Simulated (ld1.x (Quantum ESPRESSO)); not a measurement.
**An RRKJ potential for S, from input to tests**

Aim: build the potential from the settings below, then test how well it stands in for the atom: other configurations, scattering, ghost states and the plane-wave cutoff that it needs.

Method: ld1.x (Quantum ESPRESSO) 7.5, PBE, scalar-relativistic.

### 1 Settings

Typed settings, in words:

- element: sulfur (S, Z = 16)
- type: norm-conserving RRKJ (Kleinman–Bylander form)
- frozen core: [Ne]
- valence charge: 6
- reference configuration: 3s2 3p4
- partial waves: 3p (bound): rc 1.20 bohr; 3d channel at 0.4 Ry: rc 0.90 bohr; 3s (bound): rc 0.95 bohr
- local potential: the s channel
- core correction: not asked for

### 2 The generation run

S.in

```
 &input
   title='S', zed=16., rel=1, dft='PBE', iswitch=3,
   config='[Ne] 3s2 3p4 3d-2',
   nld=3, rlderiv=1.30, eminld=-3.0, emaxld=5.0, deld=0.02
 /
 &inputp
   pseudotype=2, tm=.false., rho0=0.001, lloc=0,
   nlcc=.false.,
   file_pseudopw='S.UPF', file_wfcaegen='ae.wfc', file_wfcncgen='nc.wfc', file_beta='beta', file_chi='chi'
 /
3
3P  2  1   4.00   0.00  1.20  1.20  0.0
3D  3  2  -2.00   0.40  0.90  0.90  0.0
3S  1  0   2.00   0.00  0.95  0.95  0.0
 &test
   configts(1)='3s2 3p4'
 /
```

The run is started by

```
$ ld1.x < S.in > S.out
```

What the program wrote to S.out (without the banner and most projector matrices):

```text
     Program LD1 v.7.5
     --------------------------- All-electron run ----------------------------

     S
     scalar relativistic calculation

     atomic number is 16.00
     dft =PBE   lsd =0 sic =0 latt =0  beta=0.20 tr2=1.0E-14
     Exchange-correlation= PBE
                           (   1   4   3   4   0   0   0)
     mesh =1151 r(mesh) =  99.72449 a.u. xmin = -7.00 dx = 0.01250
     1 Ry =  13.60569312 eV, c = 137.03599908

     n l     nl                  e(Ry)          e(Ha)          e(eV)
     1 0     1S 1( 2.00)      -176.8331       -88.4165     -2405.9365
     2 0     2S 1( 2.00)       -15.5603        -7.7802      -211.7088
     2 1     2P 1( 6.00)       -11.5030        -5.7515      -156.5061
     3 0     3S 1( 2.00)        -1.2683        -0.6342       -17.2564
     3 1     3P 1( 4.00)        -0.5151        -0.2576        -7.0088

     final scf error:  9.0E-15 reached in  24 iterations

     Etot =    -798.093271 Ry,    -399.046635 Ha,  -10858.612127 eV

     Ekin =     801.127733 Ry,     400.563866 Ha,   10899.898083 eV
     Encl =   -1902.852675 Ry,    -951.426338 Ha,  -25889.629557 eV
     Eh   =     354.564312 Ry,     177.282156 Ha,    4824.093224 eV
     Exc  =     -50.932641 Ry,     -25.466320 Ha,    -692.973877 eV

     normalization and overlap integrals

     s(1S/1S) =  1.000000  <r> =   0.0969  <r2> =    0.0126  r(max) =   0.0633
     s(2S/2S) =  1.000000  <r> =   0.4790  <r2> =    0.2731  r(max) =   0.3877
     s(2P/2P) =  1.000000  <r> =   0.4425  <r2> =    0.2449  r(max) =   0.3254
     s(3S/3S) =  1.000000  <r> =   1.6944  <r2> =    3.3424  r(max) =   1.4048
     s(3P/3P) =  1.000000  <r> =   2.0716  <r2> =    5.1763  r(max) =   1.6119

     ------------------------ End of All-electron run ------------------------

     --------------------- Generating NC pseudopotential ---------------------

      Generating local pot.: lloc=0, matching radius rcloc =   0.9500

      Wfc   3P  rcut= 1.194  Estimated cut-off energy=      119.05 Ry
      This function has    0 nodes for 0 < r <    1.194

      Wfc   3D  rcut= 0.907  Estimated cut-off energy=      272.92 Ry
      This function has    0 nodes for 0 < r <    0.907

     ------------------- End of pseudopotential generation -------------------

     [... the all-electron block is printed once more ...]


     Computing logarithmic derivative in   1.29522
     Computing logarithmic derivative in   1.29522
     Computing the partial wave expansion
       no projector for channel:   0
     R is outside the sphere for l=    1 j= 0.00
     R is outside the sphere for l=    2 j= 0.00

     ---------------------- Testing the pseudopotential ----------------------

     S
     scalar relativistic calculation

     atomic number is 16.00   valence charge is  6.00
     dft =PBE   lsd =0 sic =0 latt =0  beta=0.20 tr2=1.0E-14
     mesh =1151 r(mesh) =  99.72449 xmin = -7.00 dx = 0.01250

     n l     nl             e AE (Ry)        e PS (Ry)    De AE-PS (Ry)
     1 0     3S   1( 2.00)       -1.26832       -1.26830       -0.00003
     2 1     3P   1( 4.00)       -0.51514       -0.51513       -0.00000

     eps = 2.6E-15  iter = 19

     Etot =    -798.093271 Ry,    -399.046635 Ha,  -10858.612127 eV
     Etotps =   -20.166639 Ry,     -10.083320 Ha,    -274.381106 eV

     Ekin =       8.022614 Ry,       4.011307 Ha,     109.153222 eV
     Encl =     -39.158246 Ry,     -19.579123 Ha,    -532.775083 eV
     Ehrt =      16.790826 Ry,       8.395413 Ha,     228.450822 eV
     Ecxc =      -4.168457 Ry,      -2.084229 Ha,     -56.714747 eV
     Epseu=      -1.653376 Ry,      -0.826688 Ha,     -22.495320 eV

     ---------------------- End of pseudopotential test ----------------------
```

Wall time 1.6 s (1 thread of Intel Xeon Gold 6455B, shared host). (Generation and the later configuration tests together.)

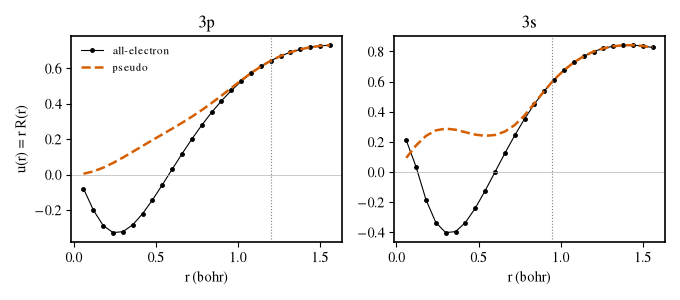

All-electron and pseudo partial waves (3p, 3s), with the matching radii dotted. The curves join 26 sampled radii.

### 3 Testing the new file in other configurations

S.test.in

```
 &input
   title='S', zed=16., rel=1, dft='PBE', iswitch=2,
   config='[Ne] 3s2 3p4 3d-2'
 /
 &test
   file_pseudo='S.UPF', nconf=8,
   configts(1)='3s2 3p4',
   configts(2)='3s2 3p3',
   configts(3)='3s2 3p2',
   configts(4)='3s2 3p1',
   configts(5)='3s1 3p4',
   configts(6)='3s1 3p5',
   configts(7)='3s2 3p0',
   configts(8)='3s2 3p3.5'
 /
```

The run is started by

```
$ ld1.x < S.test.in > S.test.out
```

S.test.out, the pseudopotential blocks:

```text
     ---------------------- Testing the pseudopotential ----------------------

     S
     scalar relativistic calculation

     atomic number is 16.00   valence charge is  6.00
     dft =PBE   lsd =0 sic =0 latt =0  beta=0.20 tr2=1.0E-14
     mesh =1151 r(mesh) =  99.72449 xmin = -7.00 dx = 0.01250

     n l     nl             e AE (Ry)        e PS (Ry)    De AE-PS (Ry)
     1 0     3S   1( 2.00)       -1.26832       -1.26830       -0.00003
     2 1     3P   1( 4.00)       -0.51514       -0.51513       -0.00000

     eps = 2.5E-15  iter = 21

     Etot =    -798.093271 Ry,    -399.046635 Ha,  -10858.612127 eV
     Etotps =   -20.166639 Ry,     -10.083320 Ha,    -274.381102 eV

     Ekin =       8.022614 Ry,       4.011307 Ha,     109.153225 eV
     Encl =     -39.158246 Ry,     -19.579123 Ha,    -532.775081 eV
     Ehrt =      16.790826 Ry,       8.395413 Ha,     228.450820 eV
     Ecxc =      -4.168457 Ry,      -2.084228 Ha,     -56.714747 eV
     Epseu=      -1.653375 Ry,      -0.826688 Ha,     -22.495319 eV

     ---------------------- End of pseudopotential test ----------------------

     ---------------------- Testing the pseudopotential ----------------------

     S
     [...]
     n l     nl             e AE (Ry)        e PS (Ry)    De AE-PS (Ry)
     1 0     3S   1( 2.00)       -2.03078       -2.02996       -0.00082
     2 1     3P   1( 3.00)       -1.23448       -1.23307       -0.00141

     eps = 4.0E-15  iter = 24

     Etot =    -797.228268 Ry,    -398.614134 Ha,  -10846.843170 eV
     Etotps =   -19.302138 Ry,      -9.651069 Ha,    -262.618969 eV
     dEtot_ae =       0.865002 Ry
     dEtot_ps =       0.864501 Ry,   Delta E=       0.000502 Ry

     [...]
     ---------------------- End of pseudopotential test ----------------------

     ---------------------- Testing the pseudopotential ----------------------

     S
     [...]
     n l     nl             e AE (Ry)        e PS (Ry)    De AE-PS (Ry)
     1 0     3S   1( 2.00)       -2.89551       -2.89276       -0.00275
     2 1     3P   1( 2.00)       -2.05644       -2.05128       -0.00516  !

     eps = 3.2E-16  iter = 17

     Etot =    -795.590456 Ry,    -397.795228 Ha,  -10824.559602 eV
     Etotps =   -17.667257 Ry,      -8.833629 Ha,    -240.375282 eV
     dEtot_ae =       2.502814 Ry
     dEtot_ps =       2.499382 Ry,   Delta E=       0.003433 Ry

     [...]
     ---------------------- End of pseudopotential test ----------------------

     ---------------------- Testing the pseudopotential ----------------------

     S
     [...]
     n l     nl             e AE (Ry)        e PS (Ry)    De AE-PS (Ry)
     1 0     3S   1( 2.00)       -3.83970       -3.83343       -0.00627  !
     2 1     3P   1( 1.00)       -2.96012       -2.94727       -0.01285  !

     eps = 7.3E-15  iter = 21

     Etot =    -793.088429 Ry,    -396.544214 Ha,  -10790.517782 eV
     Etotps =   -15.173667 Ry,      -7.586833 Ha,    -206.448257 eV
     dEtot_ae =       5.004842 Ry
     dEtot_ps =       4.992972 Ry,   Delta E=       0.011870 Ry

     [...]
     ---------------------- End of pseudopotential test ----------------------

     ---------------------- Testing the pseudopotential ----------------------

     S
     [...]
     n l     nl             e AE (Ry)        e PS (Ry)    De AE-PS (Ry)
     1 0     3S   1( 1.00)       -2.07941       -2.07193       -0.00749  !
     2 1     3P   1( 4.00)       -1.27665       -1.27604       -0.00061

     eps = 8.5E-15  iter = 14

     Etot =    -796.428698 Ry,    -398.214349 Ha,  -10835.964460 eV
     Etotps =   -18.505124 Ry,      -9.252562 Ha,    -251.775033 eV
     dEtot_ae =       1.664573 Ry
     dEtot_ps =       1.661515 Ry,   Delta E=       0.003057 Ry

     [...]
     ---------------------- End of pseudopotential test ----------------------

     ---------------------- Testing the pseudopotential ----------------------

     S
     [...]
     n l     nl             e AE (Ry)        e PS (Ry)    De AE-PS (Ry)
     1 0     3S   1( 1.00)       -1.31802       -1.31121       -0.00681  !
     2 1     3P   1( 5.00)       -0.55568       -0.55572        0.00004

     eps = 5.4E-15  iter = 22

     Etot =    -797.335435 Ry,    -398.667718 Ha,  -10848.301247 eV
     Etotps =   -19.411722 Ry,      -9.705861 Ha,    -264.109934 eV
     dEtot_ae =       0.757836 Ry
     dEtot_ps =       0.754917 Ry,   Delta E=       0.002919 Ry

     [...]
     ---------------------- End of pseudopotential test ----------------------

     ---------------------- Testing the pseudopotential ----------------------

     S
     [...]
     n l     nl             e AE (Ry)        e PS (Ry)    De AE-PS (Ry)
     1 0     3S   1( 2.00)       -4.84547       -4.83229       -0.01318  !
     2 1     3P   1( 0.00)       -3.92855       -3.90119       -0.02736  !

     eps = 6.6E-15  iter = 21

     Etot =    -789.648916 Ry,    -394.824458 Ha,  -10743.720824 eV
     Etotps =   -11.753358 Ry,      -5.876679 Ha,    -159.912587 eV
     dEtot_ae =       8.444355 Ry
     dEtot_ps =       8.413281 Ry,   Delta E=       0.031074 Ry

     [...]
     ---------------------- End of pseudopotential test ----------------------

     ---------------------- Testing the pseudopotential ----------------------

     S
     [...]
     n l     nl             e AE (Ry)        e PS (Ry)    De AE-PS (Ry)
     1 0     3S   1( 2.00)       -1.63479       -1.63449       -0.00030
     2 1     3P   1( 3.50)       -0.86020       -0.85972       -0.00048

     eps = 9.4E-15  iter = 23

     Etot =    -797.750777 Ry,    -398.875388 Ha,  -10853.952260 eV
     Etotps =   -19.824230 Ry,      -9.912115 Ha,    -269.722394 eV
     dEtot_ae =       0.342494 Ry
     dEtot_ps =       0.342409 Ry,   Delta E=       0.000085 Ry

     [...]
     ---------------------- End of pseudopotential test ----------------------
```

The tests as a table, with energies relative to 3s2 3p4.

| valence configuration | charge | ΔE all-electron (eV) | error AE − PS (meV) |
| --- | --- | --- | --- |
| 3s2 3p3 | +1 | 11.769 | +6.8 |
| 3s2 3p2 | +2 | 34.053 | +47 |
| 3s2 3p1 | +3 | 68.094 | +161 |
| 3s1 3p4 | +1 | 22.648 | +42 |
| 3s1 3p5 | 0 | 10.311 | +40 |
| 3s2 3p0 | +4 | 114.891 | +423 |
| 3s2 3p3.5 | +0.5 | 4.660 | +1.2 |

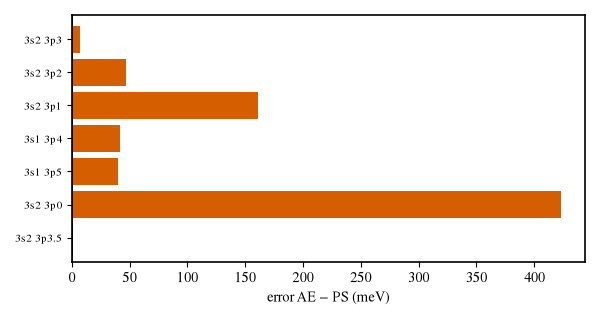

Error of the potential in each test configuration.

### 4 Scattering by logarithmic derivatives

Taken from the files of the generation run. The phase is arctan(r·u′/u) with u = r·R, unwrapped, with energies in Ry. A pole is an energy at which the radial function vanishes at the test radius. The pseudo phase is shifted by a multiple of π to meet the all-electron one at the reference energy. Levels narrower than the energy grid can be missing from the poles. The last column is the largest difference on the grid between −1 and +1 Ry.

| channel | radius (bohr) | reference (Ry) | poles AE | poles PS | window around the reference with phases within 0.05 rad (Ry) | largest difference near zero (rad) |
| --- | --- | --- | --- | --- | --- | --- |
| s | 1.29 | -1.27 | none | 2.91 | below 0.1 | 0.106 |
| p | 1.29 | -0.52 | none | none | below 1.1 | 0.035 |
| d | 1.29 | 0.40 | none | none | the whole range | 0.000 |

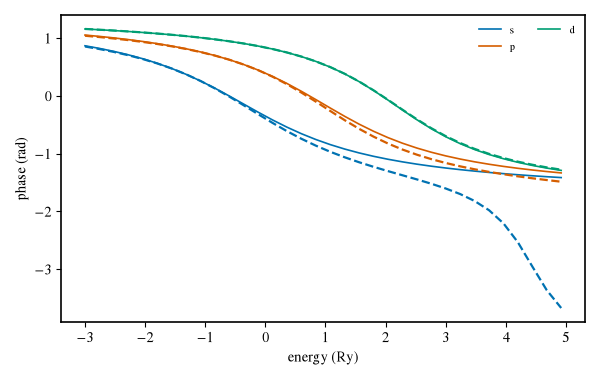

All-electron (solid) and pseudo (dashed) phases against energy.

### 5 Cutoff and ghost test in a Bessel basis

This step uses the generator's waves and projectors in a separate script. Basis: spherical Bessel functions vanishing at 20 bohr, q² up to the cutoff; potential fixed at the reference.

All-electron valence levels (Ry): 3p -0.5151, 3s -1.2683. The lowest levels of each channel (Ry) by cutoff; the last column sums, over occupied levels, occupation times the distance from the level at 400 Ry. A positive value at high cutoff is not a bound level.

```tsv
cutoff (Ry)	p #1	d #1	s #1	f #1	Σ f·Δε (mRy)
8	-0.4867	0.0706	-0.9224	0.1174	805.5
18	-0.5009	0.0704	-1.0943	0.1174	404.7
35	-0.5020	0.0703	-1.1102	0.1174	368.7
55	-0.5099	0.0703	-1.1932	0.1174	170.9
90	-0.5151	0.0702	-1.2635	0.1174	9.7
140	-0.5152	0.0702	-1.2660	0.1174	4.4
230	-0.5152	0.0702	-1.2671	0.1174	2.1
400	-0.5152	0.0702	-1.2682	0.1174	0.0
```

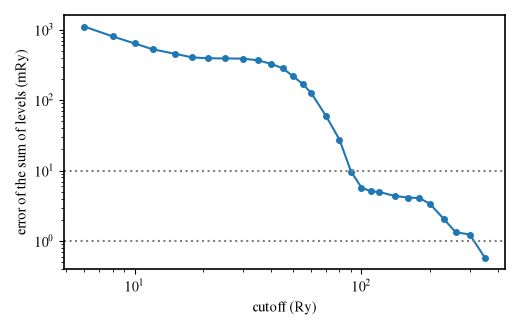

Occupation-weighted error of the valence levels against the cutoff; the dotted lines mark 10 and 1 mRy.

The sum stays within 10 mRy from 90 Ry and within 1 mRy only somewhere over 300 Ry. The sum leaves out empty levels, which can need more. Ghost test: no level below the all-electron spectrum of its channel (p, d, s, f tested).

### 6 Summary of results

```
                                                quantity                  value
               cutoffs for 10 and 1 mRy, occupied levels  90 Ry and over 300 Ry
                                            bound ghosts             none found
                            largest test error (AE − PS)  +423 meV, for 3s2 3p0
largest phase difference near zero energy, channels read              0.106 rad
```

By total energies transferability is poor: the largest error is 423 meV on 114.9 eV, for 3s2 3p0. That test lies far up in energy; among those under 40 eV, nearer to bonding, the largest error is 47 meV. The potential is hard: the looser tolerance needs 90 Ry. The tighter tolerance needs over 300 Ry, and converged work needs a cutoff nearer that. The slowest occupied level is 3s: taken alone it needs 260 Ry to come within 1 mRy, against 80 Ry for 3p. The Bessel-basis test finds no level below the valence levels. Near zero energy the largest phase difference among the channels read is 0.11 rad, in the s channel. All of this concerns the isolated atom, not yet a solid.
